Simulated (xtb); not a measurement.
Geometry relaxation of C2H3BFNO (part 1 of 3)

System: C2H3BFNO.
Method: GFN1-xTB, ALPB solvent dmso (xtb 6.7.1).

The geometry comes from this level: GFN2-xTB.

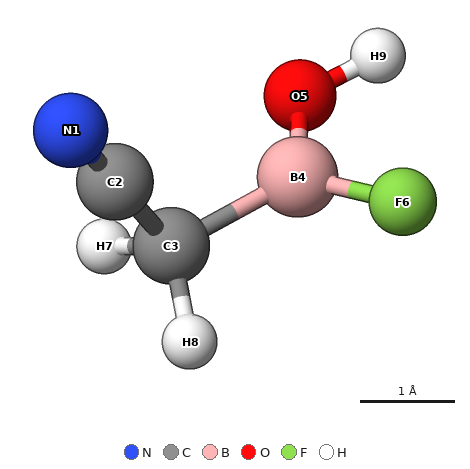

The starting structure (ball-and-stick view, seen at a tilt; atoms are numbered from 1 in the order of the input). Bond lengths as drawn: B–C 1.60 Å, B–F 1.34 Å, B–O 1.32 Å, C–C 1.44 Å, C–H 1.09 Å, C–N 1.14 Å and H–O 0.96 Å.

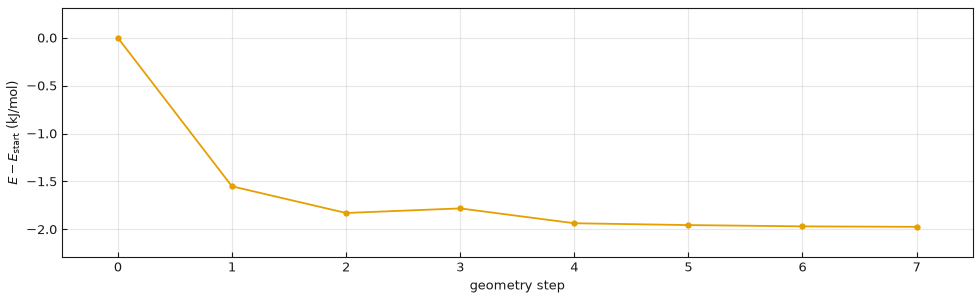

Progress of the relaxation, step by step (steps are counted from 0).

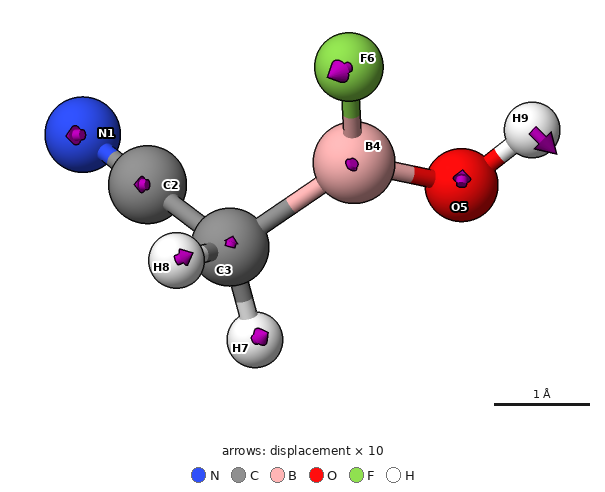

The starting structure with the displacements as pink arrows, magnified 10 times (ball-and-stick view, seen at a tilt). The two geometries are laid on each other by the best rigid fit. After 7 geometry steps the energy has fallen by 1.97 kJ/mol. The largest move after the best rigid fit is that of H9, 0.038 Å. By element the largest moves are H 0.038 Å, F 0.035 Å, N 0.024 Å, O 0.020 Å, C 0.017 Å, B 0.013 Å. Distances before and after: C3–B4 1.601 → 1.581 Å, B4–F6 1.338 → 1.356 Å, C2–C3 1.440 → 1.451 Å, N1–C2 1.143 → 1.148 Å. Among the angles that change: B4–O5–H9 117.7° → 120.4°. (Atoms are counted from 1 in the order of the input.)

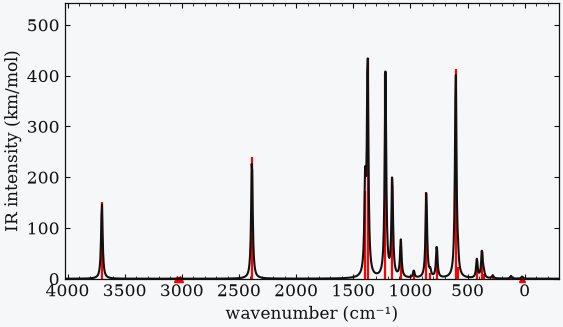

Harmonic infrared spectrum, unscaled: sticks (degenerate modes added up, dark ones marked on the axis) with a Lorentzian envelope of 16 cm⁻¹ full width, scaled to the tallest stick. 21 modes from 23 to 3700 cm⁻¹, none imaginary. The strongest line is at 1374 cm⁻¹ (434 km/mol).

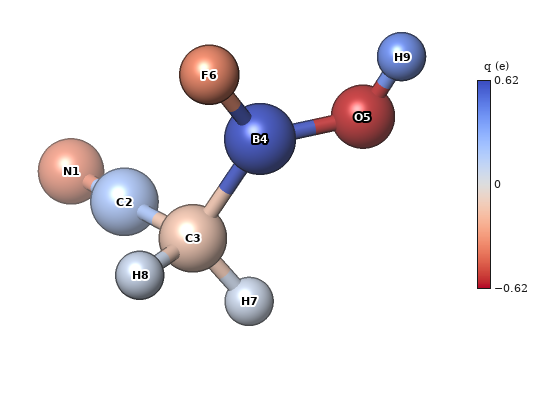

Mulliken charges, as the colour of each atom (ball-and-stick view, seen at a tilt; atoms are numbered from 1 in the order of the input). By element: N −0.36, C −0.15 to +0.23, B +0.59, O −0.56, F −0.34 and H +0.09 to +0.42 e.

These pictures come from the run below.

**Input file (struc.tmol)**
```
$coord
     -3.173851718093     -1.724205013370      3.645319488926  n
     -1.363777549620     -1.172631752114      2.604363853175  c
      0.906709491857     -0.473848825750      1.277435962986  c
      0.200065304814      0.955899062881     -1.292969511730  b
      0.125496711936     -0.253828013060     -3.480062939327  o
     -0.328906831991      3.426867148919     -1.224863782199  f
      1.975274026288     -2.195805065031      0.898186827035  h
      2.011556767880      0.746233949353      2.523294602429  h
     -0.352585100333      0.691356302694     -4.950704501295  h
$end
```

Run as:
```bash
xtb struc.tmol --gfn 1 --alpb dmso -u 0 --ohess --parallel 1 > xtb.out 2> xtb.err
```

**Log**
```
* xtb version 6.7.1
   ID    Z sym.   atoms
    1    7 n      1
    2    6 c      2, 3
    3    5 b      4
    4    8 o      5
    5    9 f      6
    6    1 h      7-9

           -------------------------------------------------
          |                Calculation Setup                |
           -------------------------------------------------

          program call               : xtb struc.tmol --gfn 1 --alpb dmso -u 0 --ohess --parallel 1
          coordinate file            : struc.tmol
          omp threads                :                     1

           -------------------------------------------------
          |                 G F N 1 - x T B                 |
           -------------------------------------------------

      * Hamiltonian:
        H0-scaling (s, p, d)           1.850000    2.250000    2.000000
        zeta-weighting                 0.000000
      * Dispersion:
        s8                             2.400000
        a1                             0.630000
        a2                             5.000000
        s9                             0.000000
      * Repulsion:
        kExp                           1.500000
        rExp                           1.000000
      * Coulomb:
        alpha                          2.000000
        third order                    atomic
        anisotropic                    false
      * Halogen bond correction:
        rad-scale                      1.300000
        damping                        0.440000

      * Solvation model:               ALPB
        Solvent                        dmso
        Parameter file                 internal GFN1-xTB/ALPB
        Dielectric constant                4.6680E+01
        Reference state                gsolv [1 M gas/solution]
        Free energy shift                  7.6243E-03 Eh       4.7843E+00 kcal/mol
        Temperature                        2.9815E+02 K
        Density                            1.1000E+00 kg/L
        Solvent mass                       7.8130E+01 g/mol
        Interaction kernel             P16
        Born radius scaling (c1)           1.7672E+00
        Born radii integrator          GBOBC
        Born offset                        0.0000E+00 a0       0.0000E+00 AA
        H-bond correction              true
        Ion screening                  false
        Surface tension                    1.0000E-05 Eh       1.5569E+01 dyn/cm
        Grid points                               230 per atom

          ...................................................
          :                      SETUP                      :
          :.................................................:
          :  # basis functions                  30          :
          :  # atomic orbitals                  30          :
          :  # shells                           18          :
          :  # electrons                        32          :
          :  # halogen bonds                     0          :
          :  max. iterations                   250          :
          :  Hamiltonian                  GFN1-xTB          :
          :  restarted?                      false          :
          :  GBSA solvation                   true          :
          :  PC potential                    false          :
          :  electronic temp.          300.0000000     K    :
          :  accuracy                    1.0000000          :
          :  -> integral cutoff          0.2500000E+02      :
          :  -> integral neglect         0.1000000E-07      :
          :  -> SCF convergence          0.1000000E-05 Eh   :
          :  -> wf. convergence          0.2000000E-04 e    :
          :  Broyden damping             0.4000000          :
          :  net charge                          0          :
          :  unpaired electrons                  0          :
          ...................................................

 iter      E             dE          RMSdq      gap      omega  full diag
   1    -20.5203424 -0.205203E+02  0.881E+00    6.78       0.0  T
   2    -20.5956080 -0.752656E-01  0.506E+00    6.55       1.0  T
   3    -20.5923330  0.327495E-02  0.157E+00    6.49       1.0  T
   4    -20.5978758 -0.554272E-02  0.469E-01    6.48       1.0  T
   5    -20.5986501 -0.774369E-03  0.491E-02    6.51       1.0  T
   6    -20.5986565 -0.639924E-05  0.349E-02    6.50       1.0  T
   7    -20.5986646 -0.806270E-05  0.179E-02    6.51       1.9  T
   8    -20.5986675 -0.290146E-05  0.998E-04    6.51      33.4  T
   9    -20.5986675 -0.700273E-08  0.413E-04    6.51      80.8  T
  10    -20.5986675 -0.149768E-08  0.739E-05    6.51     451.3  T
  11    -20.5986675 -0.488889E-10  0.443E-06    6.51    7521.2  T

   *** convergence criteria satisfied after 11 iterations ***

         #    Occupation            Energy/Eh            Energy/eV
      -------------------------------------------------------------
         1        2.0000           -0.8532382             -23.2178
       ...           ...                  ...                  ...
        10        2.0000           -0.5543060             -15.0834
        11        2.0000           -0.5444015             -14.8139
        12        2.0000           -0.5384570             -14.6522
        13        2.0000           -0.5256865             -14.3047
        14        2.0000           -0.4892213             -13.3124
        15        2.0000           -0.4869336             -13.2501
        16        2.0000           -0.4733687             -12.8810 (HOMO)
        17                         -0.2341967              -6.3728 (LUMO)
        18                         -0.2223075              -6.0493
        19                         -0.1939427              -5.2774
        20                         -0.1244571              -3.3867
        21                         -0.1065605              -2.8997
       ...                                ...                  ...
        30                          1.3316615              36.2364
      -------------------------------------------------------------
                  HL-Gap            0.2391720 Eh            6.5082 eV
             Fermi-level           -0.3537827 Eh           -9.6269 eV

 SCC (total)                   0 d,  0 h,  0 min,  0.005 sec
 SCC setup                      ...        0 min,  0.000 sec (  4.135%)
 Dispersion                     ...        0 min,  0.000 sec (  0.629%)
 classical contributions        ...        0 min,  0.000 sec (  0.208%)
 integral evaluation            ...        0 min,  0.001 sec ( 20.574%)
 iterations                     ...        0 min,  0.002 sec ( 31.993%)
 molecular gradient             ...        0 min,  0.002 sec ( 40.603%)
 printout                       ...        0 min,  0.000 sec (  1.661%)

         :::::::::::::::::::::::::::::::::::::::::::::::::::::
         ::                     SUMMARY                     ::
         :::::::::::::::::::::::::::::::::::::::::::::::::::::
         :: total energy             -20.371595241202 Eh    ::
         :: total w/o Gsasa/hb       -20.361818354303 Eh    ::
         :: gradient norm              0.028721725199 Eh/a0 ::
         :: HOMO-LUMO gap              6.508202684749 eV    ::
         ::.................................................::
         :: SCC energy               -20.598667501101 Eh    ::
         :: -> electrostatic           0.082389110793 Eh    ::
         :: -> Gsolv                  -0.020187789672 Eh    ::
         ::    -> Gelec               -0.010410902773 Eh    ::
         ::    -> Gsasa               -0.010464724465 Eh    ::
         ::    -> Ghb                 -0.006936441439 Eh    ::
         ::    -> Gshift               0.007624279005 Eh    ::
         :: repulsion energy           0.229613916267 Eh    ::
         :: dispersion energy         -0.002541656368 Eh    ::
         :: halogen bond corr.         0.000000000000 Eh    ::
         :: add. restraining           0.000000000000 Eh    ::
         :: total charge              -0.000000000000 e     ::
         :::::::::::::::::::::::::::::::::::::::::::::::::::::

      -----------------------------------------------------------
     |                   =====================                   |
     |                        A N C O P T                        |
     |                   =====================                   |
     |               Approximate Normal Coordinate               |
     |                Rational Function Optimizer                |
      -----------------------------------------------------------
      -----------------------------------------------------------
     |                   =====================                   |
     |                        A N C O P T                        |
     |                   =====================                   |
     |               Approximate Normal Coordinate               |
     |                Rational Function Optimizer                |
      -----------------------------------------------------------

          ...................................................
          :                      SETUP                      :
          :.................................................:
          :   optimization level            normal          :
          :   max. optcycles                   200          :
          :   ANC micro-cycles                  20          :
          :   degrees of freedom                21          :
          :.................................................:
          :   RF solver                   davidson          :
          :   write xtbopt.log                true          :
          :   linear?                        false          :
          :   energy convergence         0.5000000E-05 Eh   :
          :   grad. convergence          0.1000000E-02 Eh/α :
          :   maxmium RF displ.          1.0000000          :
          :   Hlow (freq-cutoff)         0.1000000E-01      :
          :   Hmax (freq-cutoff)         5.0000000          :
          :   S6 in model hess.         20.0000000          :
          ...................................................

generating ANC from exact Hessian ...
Using Lindh-Hessian (1995)
 Shifting diagonal of input Hessian by    5.2481687434895626E-003
 Lowest  eigenvalues of input Hessian
    0.000000    0.000000    0.000000    0.000000    0.000000    0.000000
    0.010000    0.012596    0.021441    0.032166    0.044422    0.063049
    0.086745    0.114464    0.120332    0.131992    0.138768    0.214304
 Highest eigenvalues
    0.990346    1.088598    1.166634    1.587117    1.912608    2.565707

........................................................................
.............................. CYCLE    1 ..............................
........................................................................

 iter      E             dE          RMSdq      gap      omega  full diag
   1    -20.5986675 -0.205987E+02  0.471E-06    6.51       0.0  T
   2    -20.5986675 -0.138556E-12  0.529E-07    6.51   63057.6  T
   3    -20.5986675 -0.177636E-13  0.316E-07    6.51  100000.0  T
     SCC iter.                  ...        0 min,  0.001 sec
     gradient                   ...        0 min,  0.002 sec
 * total energy  :   -20.3715952 Eh     change       -0.1705303E-12 Eh
   gradient norm :     0.0287217 Eh/α   predicted     0.0000000E+00 (-100.00%)
   displ. norm   :     0.0755580 α      lambda       -0.9736255E-03
   maximum displ.:     0.0329872 α      in ANC's #7, #11, #6, ...
```

Timing: the xtb run behind this (9 atoms in its input) took 0.27 s on one thread of AMD EPYC 9R45 (Zen 5). The host was shared, so the time is rough.
